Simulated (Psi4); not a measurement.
**HO: geometry relaxation (part 1 of 2)**

- system: HO, multiplicity 2
- method: B3LYP/def2-TZVP, UKS, dispersion D3(BJ) (Psi4 1.11)

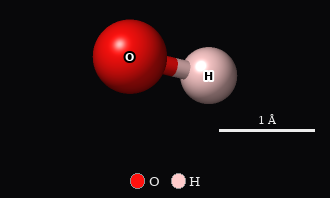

*The starting structure (ball-and-stick view, seen at a tilt).*

Bond lengths as drawn: H–O 0.96 Å.

Input (ho.in):
```
memory 1.6 GB

molecule {
  0 2
  O     -1.208000     1.808500    -0.668400
  H     -1.930700     1.291100    -0.299300
  symmetry c1
}

set basis def2-TZVP
set reference uks
set geom_maxiter 50

energy_value = opt('b3lyp-d3(bj)')
```

Command:
```bash
psi4 -n 1 ho.in ho.out
```

Output:
```
Psi4 1.11 release

gradient() will perform analytic gradient computation.

   => Loading Basis Set <=

    Name: DEF2-TZVP
    Role: ORBITAL
    Keyword: BASIS

   => B3LYP-D3(BJ): Empirical Dispersion <=

        s6 =       1.000000
        s8 =       1.988900
        a1 =       0.398100
        a2 =       4.421100

         ---------------------------------------------------------
                                   SCF
                              UKS Reference
                        1 Threads,   1525 MiB Core
         ---------------------------------------------------------

  ==> Geometry <==

    Molecular point group: c1
    Full point group: C_inf_v

    Geometry (in Angstrom), charge = 0, multiplicity = 2:

       Center              X                  Y                   Z               Mass
    ------------   -----------------  -----------------  -----------------  -----------------
         O            0.000000000000    -0.000000000000     0.057046148538    15.994914619570
         H           -0.000000000000     0.000000000000    -0.905363774520     1.007825032230

  Running in c1 symmetry.

  Rotational constants: A = ************  B =     19.19677  C =     19.19677 [cm^-1]
  Rotational constants: A = ************  B = 575504.67056  C = 575504.67056 [MHz]
  Nuclear repulsion =    4.398767701718747

  Charge       = 0
  Multiplicity = 2
  Electrons    = 9
  Nalpha       = 5
  Nbeta        = 4

  ==> Algorithm <==

  SCF Algorithm Type is DF.
  DIIS enabled.
  MOM disabled.
  Fractional occupation disabled.
  Guess Type is SAD.
  Energy threshold   = 1.00e-08
  Density threshold  = 1.00e-08
  Integral threshold = 1.00e-12

  ==> Primary Basis <==

  Basis Set: DEF2-TZVP
    Blend: DEF2-TZVP
    Number of shells: 15
    Number of basis functions: 37
    Number of Cartesian functions: 42
    Spherical Harmonics?: true
    Max angular momentum: 3

  ==> DFT Potential <==

   => LibXC <=

    Version 7.1.2

   => Composite Functional: B3LYP-D3BJ2B <=

    B3LYP-d3bj2b Hyb-GGA Exchange-Correlation Functional

    Deriv               =              1
    GGA                 =           TRUE
    Meta                =          FALSE

    Exchange Hybrid     =           TRUE
    MP2 Hybrid          =          FALSE

   => Exchange Functionals <=

    0.0800   Slater exchange
    0.7200         Becke 88

   => Exact (HF) Exchange <=

    0.2000               HF

   => Correlation Functionals <=

    0.1900   Vosko, Wilk & Nusair (VWN5_RPA)
    0.8100   Lee, Yang & Parr

   => LibXC Density Thresholds  <==

    XC_HYB_GGA_XC_B3LYP:  1.00E-15

   => Molecular Quadrature <=

    Radial Scheme          =       TREUTLER
    Pruning Scheme         =           NONE
    Nuclear Scheme         =       TREUTLER

    Blocking Scheme        =         OCTREE
    BS radius alpha        =              1
    Pruning alpha          =              1
    Radial Points          =             75
    Spherical Points       =            302
    Total Points           =          44130
    Total Blocks           =            395
    Max Points             =            256
    Max Functions          =             37
    Weights Tolerance      =       1.00E-15

   => Loading Basis Set <=

    Name: (DEF2-TZVP AUX)
    Role: JKFIT
    Keyword: DF_BASIS_SCF

  ==> Integral Setup <==

  DFHelper Memory: AOs need 0.001 GiB; user supplied 1.073 GiB.
  SCF_SUBTYPE=INCORE selected. In-core MEM_DF algorithm will be used.
  Using in-core AOs.

  ==> MemDFJK: Density-Fitted J/K Matrices <==

    J tasked:                   Yes
    K tasked:                   Yes
    wK tasked:                   No
    Memory [MiB]:              1098
    Algorithm:                 Core
    Schwarz Cutoff:           1E-12
    Mask sparsity (%):       0.0000
    Fitting Condition:        1E-10

   => Auxiliary Basis Set <=

  Basis Set: (DEF2-TZVP AUX)
    Blend: DEF2-UNIVERSAL-JKFIT
    Number of shells: 31
    Number of basis functions: 95
    Number of Cartesian functions: 113
    Spherical Harmonics?: true
    Max angular momentum: 4

  Cached 100.0% of DFT collocation blocks in 0.045 [GiB].

  Minimum eigenvalue in the overlap matrix is 1.0167638611E-02.
  Reciprocal condition number of the overlap matrix is 2.4182517644E-03.
    Using symmetric orthogonalization.

  ==> Pre-Iterations <==

  SCF Guess: Superposition of Atomic Densities via on-the-fly atomic UHF (no occupation information).

   -------------------------
    Irrep   Nso     Nmo
   -------------------------
     A         37      37
   -------------------------
    Total      37      37
   -------------------------

  ==> Iterations <==

                           Total Energy        Delta E     RMS |[F,P]|

   @DF-UKS iter SAD:   -75.35712945852859   -7.53571e+01   0.00000e+00
   @DF-UKS iter   1:   -75.71468709260569   -3.57558e-01   1.04024e-02 ADIIS/DIIS
   @DF-UKS iter   2:   -75.68039319537155    3.42939e-02   1.33892e-02 ADIIS/DIIS
   @DF-UKS iter   3:   -75.76816730810684   -8.77741e-02   2.34171e-04 ADIIS/DIIS
   @DF-UKS iter   4:   -75.76821552056299   -4.82125e-05   5.21632e-05 DIIS
   @DF-UKS iter   5:   -75.76821854713435   -3.02657e-06   1.44588e-05 DIIS
   @DF-UKS iter   6:   -75.76821879529594   -2.48162e-07   4.40440e-06 DIIS
   @DF-UKS iter   7:   -75.76821882266647   -2.73705e-08   9.15242e-07 DIIS
   @DF-UKS iter   8:   -75.76821882350373   -8.37261e-10   1.11085e-07 DIIS
   @DF-UKS iter   9:   -75.76821882352230   -1.85736e-11   2.08949e-08 DIIS
   @DF-UKS iter  10:   -75.76821882352277   -4.68958e-13   1.79555e-09 DIIS
  Energy and wave function converged.

  ==> Post-Iterations <==

   Electrons on quadrature grid:
      Nalpha   =    4.9999999992 ; deviation = -8.321e-10
      Nbeta    =    3.9999999904 ; deviation = -9.607e-09
      Ntotal   =    8.9999999896 ; deviation = -1.044e-08

   @Spin Contamination Metric:   2.315455158E-03
   @S^2 Expected:                7.500000000E-01
   @S^2 Observed:                7.523154552E-01
   @S   Expected:                5.000000000E-01
   @S   Observed:                5.000000000E-01

    Orbital Energies [Eh]
    ---------------------

    Alpha Occupied:

       1A    -19.201530     2A     -1.027060     3A     -0.485523
       4A     -0.424038     5A     -0.351342

    Alpha Virtual:

       6A      0.022638     7A      0.372777     8A      0.385417
       9A      0.403780    10A      0.413147    11A      0.552591
      12A      1.185579    13A      1.214785    14A      1.419304
      15A      1.421202    16A      1.560547    17A      2.033883
      18A      2.061119    19A      2.099177    20A      2.464757
      21A      2.512507    22A      2.522748    23A      2.657621
      24A      3.653375    25A      5.047588    26A      5.047907
      27A      5.060998    28A      5.061384    29A      5.304400
      30A      5.355273    31A      6.057412    32A      6.103200
      33A      6.121148    34A      6.229788    35A      6.289039
      36A      6.876348    37A     42.980157

    Beta Occupied:

       1A    -19.176082     2A     -0.956757     3A     -0.459601
       4A     -0.325539

    Beta Virtual:

       5A     -0.178082     6A      0.028335     7A      0.379403
       8A      0.414337     9A      0.421005    10A      0.443393
      11A      0.567907    12A      1.216671    13A      1.221547
      14A      1.474023    15A      1.479714    16A      1.570845
      17A      2.063157    18A      2.065905    19A      2.106968
      20A      2.525010    21A      2.541908    22A      2.574111
      23A      2.699473    24A      3.674870    25A      5.094596
      26A      5.099351    27A      5.132697    28A      5.135589
      29A      5.364124    30A      5.369342    31A      6.113173
      32A      6.197313    33A      6.214849    34A      6.303528
      35A      6.325325    36A      6.902270    37A     43.007033

    Final Occupation by Irrep:
              A
    DOCC [     4 ]
    SOCC [     1 ]
    NA   [     5 ]
    NB   [     4 ]

  @DF-UKS Final Energy:   -75.76821882352277

   => Energetics <=

    Nuclear Repulsion Energy =              4.3987677017187474
    One-Electron Energy =                -112.7558652464080353
    Two-Electron Energy =                  39.7824189790920997
    DFT Exchange-Correlation Energy =      -7.1932945168964668
    Empirical Dispersion Energy =          -0.0002457410291228
    VV10 Nonlocal Energy =                  0.0000000000000000
    Total Energy =                        -75.7682188235227727

  UHF NO Occupations:
  HONO-2 :    3  A 1.9997311
  HONO-1 :    4  A 1.9993056
  HONO-0 :    5  A 1.0000000
  LUNO+0 :    6  A 0.0006944
  LUNO+1 :    7  A 0.0002689
  LUNO+2 :    8  A 0.0001942
  LUNO+3 :    9  A 0.0000005

Computation Completed

Properties will be evaluated at   0.000000,   0.000000,   0.000000 [a0]

Properties computed using the SCF density matrix

 Multipole Moments:

 ------------------------------------------------------------------------------------
     Multipole            Electronic (a.u.)      Nuclear  (a.u.)        Total (a.u.)
 ------------------------------------------------------------------------------------

 L = 1.  Multiply by 2.5417464519 to convert [e a0] to [Debye]
 Dipole X            :          0.0000000           -0.0000000            0.0000000
 Dipole Y            :          0.0000000            0.0000000            0.0000000
 Dipole Z            :          0.1546793           -0.8484768           -0.6937975
 Magnitude           :                                                    0.6937975

 ------------------------------------------------------------------------------------

	total time  =          4 seconds =       0.07 minutes

         ------------------------------------------------------------
                                   SCF GRAD
         ------------------------------------------------------------

  ==> Geometry <==

    Molecular point group: c1
    Full point group: C_inf_v

    Geometry (in Angstrom), charge = 0, multiplicity = 2:

       Center              X                  Y                   Z               Mass
    ------------   -----------------  -----------------  -----------------  -----------------
         O            0.000000000000    -0.000000000000     0.057046148538    15.994914619570
         H           -0.000000000000     0.000000000000    -0.905363774520     1.007825032230

  Nuclear repulsion =    4.398767701718747

  ==> Basis Set <==

  Basis Set: DEF2-TZVP
    Blend: DEF2-TZVP
    Number of shells: 15
    Number of basis functions: 37
    Number of Cartesian functions: 42
    Spherical Harmonics?: true
    Max angular momentum: 3

  ==> DFJKGrad: Density-Fitted SCF Gradients <==

    Gradient:                    1
    J tasked:                  Yes
    K tasked:                  Yes
    wK tasked:                  No
    Integrals threads:           1
    Memory [MiB]:             1144
    Schwarz Cutoff:          1E-12
    Fitting Condition:       1E-10

   => Auxiliary Basis Set <=

  Basis Set: (DEF2-TZVP AUX)
    Blend: DEF2-UNIVERSAL-JKFIT
    Number of shells: 31
    Number of basis functions: 95
    Number of Cartesian functions: 113
    Spherical Harmonics?: true
    Max angular momentum: 4

   => Molecular Quadrature <=

    Radial Scheme          =       TREUTLER
    Pruning Scheme         =           NONE
    Nuclear Scheme         =       TREUTLER

    Blocking Scheme        =         OCTREE
    BS radius alpha        =              1
    Pruning alpha          =              1
    Radial Points          =             75
    Spherical Points       =            302
    Total Points           =          44130
    Total Blocks           =            395
    Max Points             =            256
    Max Functions          =             37
    Weights Tolerance      =       1.00E-15

  -Total Gradient:
     Atom            X                  Y                   Z
    ------   -----------------  -----------------  -----------------
       1        0.000000000000     0.000000000000    -0.013779591282
       2        0.000000000000    -0.000000000000     0.013779047000

	total time  =          0 seconds =       0.00 minutes

    			-----------------------------------------

    			 OPTKING 3.0: for geometry optimizations

    			        with contributions from

    			-----------------------------------------

	                            ===> Fragment 1 <==

	 Z (Atomic Numbers)          Masses                          Geom
	       8.000000            15.994915          0.00000000 -0.00000000  0.10780160
	       1.000000             1.007825         -0.00000000  0.00000000 -1.71088958

	 - Coordinate -           - BOHR/RAD -       - ANG/DEG -
	 R(1,2)           =         1.818691           0.962410

	        --- Internal Coordinate Step in ANG or DEG, aJ/ANG or AJ/DEG ---
	-------------------------------------------------------------------------------
	           Coordinate      Previous         Force          Change          New
	           ----------      --------        ------          ------        ------
	               R(1,2)       0.96241        0.11352        0.01326       0.97567
	-------------------------------------------------------------------------------

	                                 ==> Convergence Check <==

	Measures of convergence in internal coordinates in au.

	Criteria marked as inactive (o), active & met (*), and active & unmet ( ).

	----------------------------------------------------------------------------------------------~
	   Step    Total Energy     Delta E     Max Force     RMS Force      Max Disp      RMS Disp   ~
	----------------------------------------------------------------------------------------------~
	  Convergence Criteria     1.00e-06 *    3.00e-04 *             o    1.20e-03 *             o~
	----------------------------------------------------------------------------------------------~
	     1     -75.76821882   -7.58e+01      1.38e-02      1.38e-02 o    2.51e-02      2.51e-02 o  ~
	----------------------------------------------------------------------------------------------

Next Geometry in Ang
	Fragment 1 (Ang)

	    O   0.0000000000  -0.0000000000   0.0636758365
	    H  -0.0000000000   0.0000000000  -0.9119934625

    Structure for next step:
    Molecular point group: c1
    Full point group: C_inf_v

    Geometry (in Angstrom), charge = 0, multiplicity = 2:

    O            0.000000000000    -0.000000000000     0.057832088409
    H           -0.000000000000     0.000000000000    -0.917837210619

gradient() will perform analytic gradient computation.

  ==> Geometry <==

    Molecular point group: c1
    Full point group: C_inf_v

    Geometry (in Angstrom), charge = 0, multiplicity = 2:

       Center              X                  Y                   Z               Mass
    ------------   -----------------  -----------------  -----------------  -----------------
         O            0.000000000000    -0.000000000000     0.057832088409    15.994914619570
         H           -0.000000000000     0.000000000000    -0.917837210619     1.007825032230

  Running in c1 symmetry.

  Rotational constants: A = ************  B =     18.67855  C =     18.67855 [cm^-1]
  Rotational constants: A = ************  B = 559968.70734  C = 559968.70734 [MHz]
  Nuclear repulsion =    4.338988312513425

  Charge       = 0
  Multiplicity = 2
  Electrons    = 9
  Nalpha       = 5
  Nbeta        = 4

  ==> Algorithm <==

  SCF Algorithm Type is DF.
  DIIS enabled.
  MOM disabled.
  Fractional occupation disabled.
  Guess Type is READ.
  Energy threshold   = 1.00e-08
  Density threshold  = 1.00e-08
  Integral threshold = 1.00e-12

   => Molecular Quadrature <=

    Radial Scheme          =       TREUTLER
    Pruning Scheme         =           NONE
    Nuclear Scheme         =       TREUTLER

    Blocking Scheme        =         OCTREE
    BS radius alpha        =              1
    Pruning alpha          =              1
    Radial Points          =             75
    Spherical Points       =            302
    Total Points           =          44135
    Total Blocks           =            396
    Max Points             =            256
    Max Functions          =             37
    Weights Tolerance      =       1.00E-15

   => Loading Basis Set <=

    Name: DEF2-TZVP
    Role: ORBITAL
    Keyword: BASIS

  Reading orbitals from file scr/ho.default.4013740.180.npy, no projection.

   => Auxiliary Basis Set <=

  Basis Set: (DEF2-TZVP AUX)
    Blend: DEF2-UNIVERSAL-JKFIT
    Number of shells: 31
    Number of basis functions: 95
    Number of Cartesian functions: 113
    Spherical Harmonics?: true
    Max angular momentum: 4

  Cached 100.0% of DFT collocation blocks in 0.045 [GiB].

  Minimum eigenvalue in the overlap matrix is 1.0717720368E-02.
  Reciprocal condition number of the overlap matrix is 2.5596993151E-03.
    Using symmetric orthogonalization.

  ==> Pre-Iterations <==

  SCF Guess: Orbitals guess was supplied from a previous computation.
```

Run time: the Psi4 run behind this (2 atoms in its input) needed 11 s of wall time on one thread of AMD EPYC 7R43 (Zen 3). The host was shared with other jobs, which can slow a run.
